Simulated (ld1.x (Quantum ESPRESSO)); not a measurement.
# An ultrasoft potential for promethium, from input to tests

Do these settings give a usable potential? It is generated, then checked for transferability, scattering, ghosts and hardness.

Program: ld1.x (Quantum ESPRESSO) 7.5. Reference atom: PBEsol, scalar-relativistic, spherical and spin-unpolarised. All values are calculated.

### 1 The design

Typed settings, in words:

```json
{
 "element": "promethium (Pm, Z = 61)",
 "type": "ultrasoft",
 "frozen core": "[Kr] 4d10",
 "valence charge": "15",
 "reference configuration": "4f5 5s2 5p6 5d0 6s1.5 6p0 (charge +0.5)",
 "partial waves": "5s (bound): rcut 1.85, rcutus 2.30 bohr; 6s (bound): rcut 1.85, rcutus 2.30 bohr; 5p (bound): rcut 2.55, rcutus 3.20 bohr; 6p (bound, empty): rcut 2.55, rcutus 3.20 bohr; 5d (bound, empty): rcut 2.15, rcutus 3.00 bohr; 5d channel at 4.5 Ry: rcut 2.15, rcutus 3.00 bohr; 4f (bound): rcut 1.35, rcutus 1.70 bohr; 4f channel at 0.2 Ry: rcut 1.35, rcutus 1.70 bohr",
 "local potential": "all-electron potential smoothed inside 2.95 bohr (lloc = -1)",
 "core correction": "not asked for",
 "augmentation charge": "PSQ, radius 1.45 bohr"
}
```

### 2 The generation run

Pm.in

```
 &input
   title='Pm', zed=61., rel=1, dft='PBESOL', iswitch=3,
   config='[Xe] 4f5 5d0 6s1.5 6p0',
   nld=4, rlderiv=3.50, eminld=-5.0, emaxld=5.0, deld=0.02
 /
 &inputp
   pseudotype=3, tm=.true., lloc=-1, rcloc=2.95,
   nlcc=.false.,
   which_augfun='PSQ', rmatch_augfun=1.45,
   file_pseudopw='Pm.UPF', file_wfcaegen='ae.wfc', file_wfcncgen='nc.wfc', file_beta='beta', file_chi='chi', file_wfcusgen='us.wfc'
 /
8
5S  1  0   2.00   0.00  1.85  2.30  0.0
6S  2  0   1.50   0.00  1.85  2.30  0.0
5P  2  1   6.00   0.00  2.55  3.20  0.0
6P  3  1   0.00   0.00  2.55  3.20  0.0
5D  3  2   0.00   0.00  2.15  3.00  0.0
5D  3  2   0.00   4.50  2.15  3.00  0.0
4F  4  3   5.00   0.00  1.35  1.70  0.0
4F  4  3   0.00   0.20  1.35  1.70  0.0
 &test
   configts(1)='4f5 5s2 5p6 5d0 6s1.5 6p0'
 /
```

Run with:

```bash
$ ld1.x < Pm.in > Pm.out
```

The output, Pm.out (without the banner and most projector matrices):

```text
     Program LD1 v.7.5
     --------------------------- All-electron run ----------------------------

     Pm
     scalar relativistic calculation

     atomic number is 61.00
     dft =PBESOL   lsd =0 sic =0 latt =0  beta=0.20 tr2=1.0E-14
     Exchange-correlation= PBESOL
                           (   1   4  10   8   0   0   0)
     mesh =1259 r(mesh) = 100.89962 a.u. xmin = -7.00 dx = 0.01250
     1 Ry =  13.60569312 eV, c = 137.03599908

     n l     nl                  e(Ry)          e(Ha)          e(eV)
     1 0     1S 1( 2.00)     -3308.0095     -1654.0048    -45007.7622
     2 0     2S 1( 2.00)      -538.0384      -269.0192     -7320.3848
     2 1     2P 1( 6.00)      -480.5560      -240.2780     -6538.2979
     3 0     3S 1( 2.00)      -117.4748       -58.7374     -1598.3263
     3 1     3P 1( 6.00)       -99.4285       -49.7142     -1352.7935
     4 0     4S 1( 2.00)       -23.5084       -11.7542      -319.8480
     4 1     4P 1( 6.00)       -17.5862        -8.7931      -239.2726
     3 2     3D 1(10.00)       -74.6854       -37.3427     -1016.1462
     5 0     5S 1( 2.00)        -3.2927        -1.6464       -44.7997
     5 1     5P 1( 6.00)        -1.8800        -0.9400       -25.5787
     4 2     4D 1(10.00)        -9.2248        -4.6124      -125.5102
     4 3     4F 1( 5.00)        -0.3715        -0.1858        -5.0550
     5 2     5D 1( 0.00)        -0.3257        -0.1628        -4.4313
     6 0     6S 1( 1.50)        -0.4317        -0.2158        -5.8729
     6 1     6P 1( 0.00)        -0.2319        -0.1160        -3.1556

     final scf error:  6.7E-16 reached in  30 iterations

     Etot =  -20033.770086 Ry,  -10016.885043 Ha, -272573.327891 eV

     Ekin =   21367.855465 Ry,   10683.927733 Ha,  290724.484158 eV
     Encl =  -48708.656459 Ry,  -24354.328229 Ha, -662715.032212 eV
     Eh   =    7756.922226 Ry,    3878.461113 Ha,  105538.303383 eV
     Exc  =    -449.891319 Ry,    -224.945659 Ha,   -6121.083221 eV

     normalization and overlap integrals

     s(1S/1S) =  1.000000  <r> =   0.0232  <r2> =    0.0007  r(max) =   0.0148
     s(2S/2S) =  1.000000  <r> =   0.0990  <r2> =    0.0116  r(max) =   0.0843
     s(2P/2P) =  1.000000  <r> =   0.0871  <r2> =    0.0093  r(max) =   0.0673
     s(3S/3S) =  1.000000  <r> =   0.2606  <r2> =    0.0776  r(max) =   0.2379
     s(3P/3P) =  1.000000  <r> =   0.2589  <r2> =    0.0777  r(max) =   0.2350
     s(4S/4S) =  1.000000  <r> =   0.5930  <r2> =    0.3969  r(max) =   0.5497
     s(4P/4P) =  1.000000  <r> =   0.6280  <r2> =    0.4485  r(max) =   0.5779
     s(3D/3D) =  1.000000  <r> =   0.2363  <r2> =    0.0657  r(max) =   0.1924
     s(5S/5S) =  1.000000  <r> =   1.4398  <r2> =    2.3332  r(max) =   1.2861
     s(5P/5P) =  1.000000  <r> =   1.6919  <r2> =    3.2558  r(max) =   1.4574
     s(4D/4D) =  1.000000  <r> =   0.6885  <r2> =    0.5503  r(max) =   0.6000
     s(4F/4F) =  1.000000  <r> =   1.0598  <r2> =    1.5771  r(max) =   0.6387
     s(5D/5D) =  1.000000  <r> =   3.0345  <r2> =   11.1887  r(max) =   2.1741
     s(6S/6S) =  1.000000  <r> =   4.1349  <r2> =   19.2673  r(max) =   3.5845
     s(6P/6P) =  1.000000  <r> =   5.4020  <r2> =   33.0111  r(max) =   4.6605

     ------------------------ End of All-electron run ------------------------

     --------------------- Generating US pseudopotential ---------------------

      Generating local potential from pseudized AE potential:
      Matching radius rcloc =   2.9500

      Local pseudo, rcloc= 2.972 Estimated cut-off energy=     2.73 Ry
      Wfc-us  5S rcutus= 2.314  Estimated cut-off energy=    10.31 Ry
      Wfc-us  6S rcutus= 2.314  Estimated cut-off energy=    20.76 Ry
      Wfc-us  5P rcutus= 3.203  Estimated cut-off energy=     8.58 Ry
      Wfc-us  6P rcutus= 3.203  Estimated cut-off energy=    16.14 Ry
      Wfc-us  5D rcutus= 2.972  Estimated cut-off energy=    12.89 Ry
      Wfc-us  5D rcutus= 2.972  Estimated cut-off energy=    15.51 Ry
      Wfc-us  4F rcutus= 1.715  Estimated cut-off energy=    54.07 Ry
      Wfc-us  4F rcutus= 1.715  Estimated cut-off energy=    71.44 Ry

     Q pseudized with Bessel functions
     Expected ecutrho=     277.8819 due to l1=  3   l2=  3

     ------------------- End of pseudopotential generation -------------------

     [... the all-electron block is printed once more ...]


     Computing logarithmic derivative in   3.51801
     Computing logarithmic derivative in   3.51801
     Computing the partial wave expansion
     R is outside the sphere for l=    0 j= 0.00
     R is outside the sphere for l=    0 j= 0.00
     R is outside the sphere for l=    1 j= 0.00
     R is outside the sphere for l=    1 j= 0.00
     R is outside the sphere for l=    2 j= 0.00
     R is outside the sphere for l=    2 j= 0.00
     R is outside the sphere for l=    3 j= 0.00
     R is outside the sphere for l=    3 j= 0.00

     ---------------------- Testing the pseudopotential ----------------------

     Pm
     scalar relativistic calculation

     atomic number is 61.00   valence charge is 15.00
     dft =PBESOL   lsd =0 sic =0 latt =0  beta=0.20 tr2=1.0E-14
     mesh =1259 r(mesh) = 100.89962 xmin = -7.00 dx = 0.01250

     n l     nl             e AE (Ry)        e PS (Ry)    De AE-PS (Ry)
     4 3     4F   1( 5.00)       -0.37154       -0.37160        0.00006
     1 0     5S   1( 2.00)       -3.29272       -3.29273        0.00001
     2 1     5P   1( 6.00)       -1.88000       -1.88000        0.00001
     3 2     5D   1( 0.00)       -0.32569       -0.32570        0.00000
     2 0     6S   1( 1.50)       -0.43165       -0.43166        0.00000
     3 1     6P   1( 0.00)       -0.23193       -0.23194        0.00000

     eps = 7.2E-15  iter = 13

     Etot =  -20033.770086 Ry,  -10016.885043 Ha, -272573.327891 eV
     Etotps =  -133.871000 Ry,     -66.935500 Ha,   -1821.407745 eV

     Ekin =      27.962662 Ry,      13.981331 Ha,     380.451401 eV
     Encl =    -265.128642 Ry,    -132.564321 Ha,   -3607.258944 eV
     Ehrt =     118.210294 Ry,      59.105147 Ha,    1608.332985 eV
     Ecxc =     -15.290608 Ry,      -7.645304 Ha,    -208.039322 eV
     Epseu=       0.375294 Ry,       0.187647 Ha,       5.106134 eV

     ---------------------- End of pseudopotential test ----------------------
```

Wall time 3.3 s (1 thread of Intel Xeon Platinum 8375C at 2.90GHz, shared host). (Generation and the later configuration tests together.)

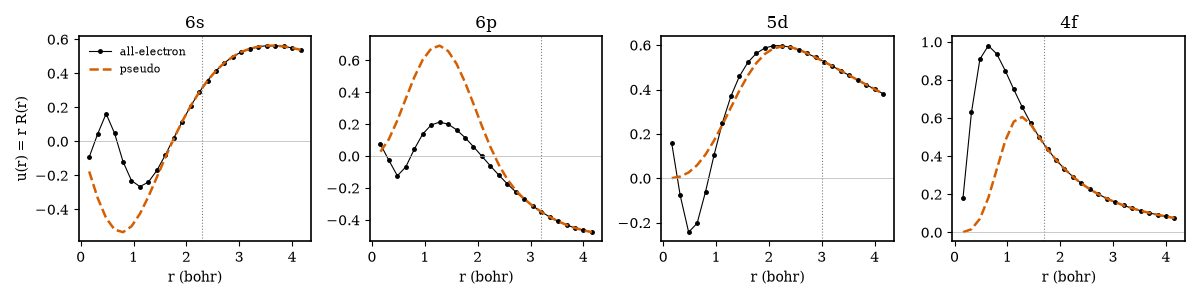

Bound waves of the atom and their pseudo partners (6s, 6p, 5d, 4f), with the matching radii dotted. The curves join 26 sampled radii, too few to resolve the innermost nodes.

### 3 Testing the new file in other configurations

Pm.test.in

```
 &input
   title='Pm', zed=61., rel=1, dft='PBESOL', iswitch=2,
   config='[Xe] 4f5 5d0 6s1.5 6p0'
 /
 &test
   file_pseudo='Pm.UPF', nconf=8,
   configts(1)='4f5 5s2 5p6 5d0 6s1.5 6p0',
   configts(2)='4f5 5s2 5p6 5d0 6s2 6p0',
   configts(3)='4f5 5s2 5p6 5d0 6s1 6p0',
   configts(4)='4f5 5s2 5p6 5d0 6s0 6p0',
   configts(5)='4f4 5s2 5p6 5d1 6s2 6p0',
   configts(6)='4f5 5s2 5p6 5d0.5 6s1.5 6p0',
   configts(7)='4f4 5s2 5p6 5d1 6s1 6p0',
   configts(8)='4f5 5s2 5p6 5d0 6s0 6p2'
 /
```

Run with:

```bash
$ ld1.x < Pm.test.in > Pm.test.out
```

Pm.test.out, the pseudopotential blocks:

```text
     ---------------------- Testing the pseudopotential ----------------------

     Pm
     scalar relativistic calculation

     atomic number is 61.00   valence charge is 15.00
     dft =PBESOL   lsd =0 sic =0 latt =0  beta=0.20 tr2=1.0E-14
     mesh =1259 r(mesh) = 100.89962 xmin = -7.00 dx = 0.01250

     n l     nl             e AE (Ry)        e PS (Ry)    De AE-PS (Ry)
     4 3     4F   1( 5.00)       -0.37154       -0.37160        0.00006
     1 0     5S   1( 2.00)       -3.29272       -3.29273        0.00001
     2 1     5P   1( 6.00)       -1.88000       -1.88000        0.00001
     3 2     5D   1( 0.00)       -0.32569       -0.32570        0.00000
     2 0     6S   1( 1.50)       -0.43165       -0.43166        0.00000
     3 1     6P   1( 0.00)       -0.23193       -0.23194        0.00000

     eps = 3.6E-15  iter = 83

     Etot =  -20033.770086 Ry,  -10016.885043 Ha, -272573.327891 eV
     Etotps =  -133.871000 Ry,     -66.935500 Ha,   -1821.407740 eV

     Ekin =      27.962662 Ry,      13.981331 Ha,     380.451405 eV
     Encl =    -265.128642 Ry,    -132.564321 Ha,   -3607.258944 eV
     Ehrt =     118.210294 Ry,      59.105147 Ha,    1608.332986 eV
     Ecxc =     -15.290608 Ry,      -7.645304 Ha,    -208.039322 eV
     Epseu=       0.375294 Ry,       0.187647 Ha,       5.106136 eV

     ---------------------- End of pseudopotential test ----------------------

     ---------------------- Testing the pseudopotential ----------------------

     Pm
     scalar relativistic calculation

     atomic number is 61.00   valence charge is 15.00
     dft =PBESOL   lsd =0 sic =0 latt =0  beta=0.20 tr2=1.0E-14
     mesh =1259 r(mesh) = 100.89962 xmin = -7.00 dx = 0.01250

     n l     nl             e AE (Ry)        e PS (Ry)    De AE-PS (Ry)
     4 3     4F   1( 5.00)       -0.16088       -0.16572        0.00484
     1 0     5S   1( 2.00)       -3.07958       -3.08101        0.00143
     2 1     5P   1( 6.00)       -1.66715       -1.66823        0.00108
     3 2     5D   1( 0.00)       -0.13369       -0.13429        0.00060
     2 0     6S   1( 2.00)       -0.26167       -0.26205        0.00038
     3 1     6P   1( 0.00)       -0.08849       -0.08875        0.00027

     eps = 7.7E-15  iter = 38

     Etot =  -20033.942866 Ry,  -10016.971433 Ha, -272575.678672 eV
     Etotps =  -134.043963 Ry,     -67.021981 Ha,   -1823.761023 eV
     dEtot_ae =      -0.172779 Ry
     dEtot_ps =      -0.172963 Ry,   Delta E=       0.000184 Ry

     Ekin =      28.218910 Ry,      14.109455 Ha,     383.937832 eV
     Encl =    -268.276108 Ry,    -134.138054 Ha,   -3650.082395 eV
     Ehrt =     121.271977 Ry,      60.635989 Ha,    1649.989305 eV
     Ecxc =     -15.420591 Ry,      -7.710295 Ha,    -209.807823 eV
     Epseu=       0.161848 Ry,       0.080924 Ha,       2.202058 eV

     ---------------------- End of pseudopotential test ----------------------

     ---------------------- Testing the pseudopotential ----------------------

     Pm
     scalar relativistic calculation

     atomic number is 61.00   valence charge is 15.00
     dft =PBESOL   lsd =0 sic =0 latt =0  beta=0.20 tr2=1.0E-14
     mesh =1259 r(mesh) = 100.89962 xmin = -7.00 dx = 0.01250

     n l     nl             e AE (Ry)        e PS (Ry)    De AE-PS (Ry)
     4 3     4F   1( 5.00)       -0.60282       -0.59799       -0.00483
     1 0     5S   1( 2.00)       -3.52678       -3.52498       -0.00180
     2 1     5P   1( 6.00)       -2.11321       -2.11176       -0.00145
     3 2     5D   1( 0.00)       -0.53494       -0.53393       -0.00101
     2 0     6S   1( 1.00)       -0.61061       -0.61008       -0.00052
     3 1     6P   1( 0.00)       -0.38535       -0.38512       -0.00023

     eps = 3.3E-15  iter = 30

     Etot =  -20033.509903 Ry,  -10016.754951 Ha, -272569.787911 eV
     Etotps =  -133.610844 Ry,     -66.805422 Ha,   -1817.868145 eV
     dEtot_ae =       0.260184 Ry
     dEtot_ps =       0.260155 Ry,   Delta E=       0.000028 Ry

     Ekin =      27.620463 Ry,      13.810232 Ha,     375.795544 eV
     Encl =    -261.669976 Ry,    -130.834988 Ha,   -3560.201388 eV
     Ehrt =     114.955885 Ry,      57.477942 Ha,    1564.054489 eV
     Ecxc =     -15.155319 Ry,      -7.577659 Ha,    -206.198615 eV
     Epseu=       0.638102 Ry,       0.319051 Ha,       8.681825 eV

     ---------------------- End of pseudopotential test ----------------------

     ---------------------- Testing the pseudopotential ----------------------

     Pm
     scalar relativistic calculation

     atomic number is 61.00   valence charge is 15.00
     dft =PBESOL   lsd =0 sic =0 latt =0  beta=0.20 tr2=1.0E-14
     mesh =1259 r(mesh) = 100.89962 xmin = -7.00 dx = 0.01250

     n l     nl             e AE (Ry)        e PS (Ry)    De AE-PS (Ry)
     4 3     4F   1( 5.00)       -1.11842       -1.11488       -0.00353
     1 0     5S   1( 2.00)       -4.04851       -4.04686       -0.00164
     2 1     5P   1( 6.00)       -2.63052       -2.62903       -0.00149
     3 2     5D   1( 0.00)       -0.99548       -0.99381       -0.00167
     2 0     6S   1( 0.00)       -0.98657       -0.98812        0.00155
     3 1     6P   1( 0.00)       -0.70339       -0.70885        0.00547  !

     eps = 7.9E-15  iter = 15

     Etot =  -20032.713119 Ry,  -10016.356560 Ha, -272558.947124 eV
     Etotps =  -132.814017 Ry,     -66.407009 Ha,   -1807.026760 eV
     dEtot_ae =       1.056967 Ry
     dEtot_ps =       1.056983 Ry,   Delta E=      -0.000016 Ry

     Ekin =      26.782966 Ry,      13.391483 Ha,     364.400812 eV
     Encl =    -253.835406 Ry,    -126.917703 Ha,   -3453.606635 eV
     Ehrt =     107.951408 Ry,      53.975704 Ha,    1468.753734 eV
     Ecxc =     -14.881645 Ry,      -7.440823 Ha,    -202.475100 eV
     Epseu=       1.168660 Ry,       0.584330 Ha,      15.900429 eV

     ---------------------- End of pseudopotential test ----------------------
```

4 tests gave no usable energy difference (4f4 5s2 5p6 5d1 6s2 6p0; 4f5 5s2 5p6 5d0.5 6s1.5 6p0; 4f4 5s2 5p6 5d1 6s1 6p0; 4f5 5s2 5p6 5d0 6s0 6p2); the test run stopped with "negative rho".

Energies count from the reference configuration 4f5 5s2 5p6 5d0 6s1.5 6p0; the error is all-electron less pseudo.

| valence configuration | charge | ΔE all-electron (eV) | error AE − PS (meV) |
| --- | --- | --- | --- |
| 4f5 5s2 5p6 5d0 6s2 6p0 | 0 | -2.351 | +2.5 |
| 4f5 5s2 5p6 5d0 6s1 6p0 | +1 | 3.540 | +0.4 |
| 4f5 5s2 5p6 5d0 6s0 6p0 | +2 | 14.381 | -0.2 |

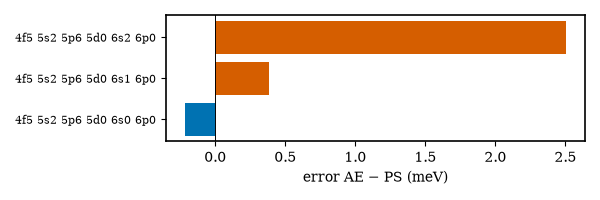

Error of the potential in each test configuration.

### 4 Scattering by logarithmic derivatives

Taken from the files of the generation run. The phase is arctan(r·u′/u) with u = r·R, unwrapped, with energies in Ry. A pole is an energy at which the radial function vanishes at the test radius. The pseudo phase is shifted by a multiple of π to meet the all-electron one at the reference energy. Levels narrower than the energy grid can be missing from the poles. Left out: s, p, where the overlap operator is not positive , so their phases aren't trusted. The last column is the largest difference on the grid between −1 and +1 Ry.

| channel | radius (bohr) | reference (Ry) | poles AE | poles PS | window around the reference with phases within 0.05 rad (Ry) | largest difference near zero (rad) |
| --- | --- | --- | --- | --- | --- | --- |
| d | 3.52 | -0.33 | 0.10, 3.76 | 0.11, 3.73 | below 1.4 | 0.004 |
| f | 3.52 | -0.37 | -0.35, 2.23 | -0.35, 2.25 | below 3.4 | 0.003 |

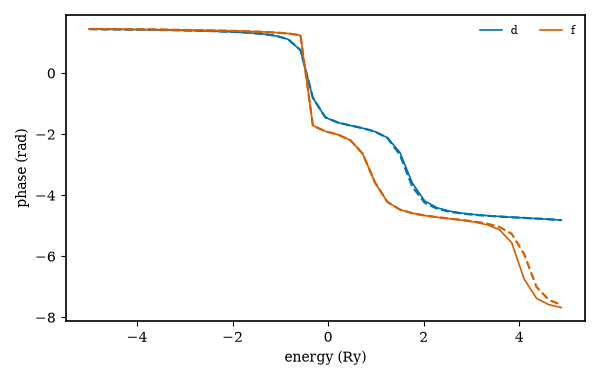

Phases by channel: all-electron solid, pseudo dashed.

### 5 Cutoff and ghost test in a Bessel basis

This step uses the generator's waves and projectors in a separate script. Basis: spherical Bessel functions vanishing at 20 bohr, q² up to the cutoff; potential fixed at the reference.

No cutoffs are read. The overlap operator is not positive in s, p (lowest eigenvalue -2.959), so the test is not defined there. The ghost test is not conclusive.

### 6 What came out

| quantity | value |
| --- | --- |
| cutoffs | not determined |
| bound ghosts | not determined |
| largest test error (AE − PS) | +2.5 meV, for 4f5 5s2 5p6 5d0 6s2 6p0 (4 tests unsolved) |
| largest phase difference near zero energy, channels read | 0.004 rad |
| lowest eigenvalue of the overlap (Bessel basis) | -2.959 (s) |
| density cutoff estimated by the generator | 278 Ry |

What this shows: The overlap operator is not positive definite in s, p, so a plane-wave run would break down once the basis is large enough. By total energies transferability is very good where solved: the largest error is 2.5 meV on 2.4 eV, for 4f5 5s2 5p6 5d0 6s2 6p0. The test run broke off, so later configurations gave nothing; the verdict rests on few tests. No cutoffs are read. Ghosts could not be judged. Near zero energy the phases of the channels with partial waves that could be evaluated agree within 0.004 rad.
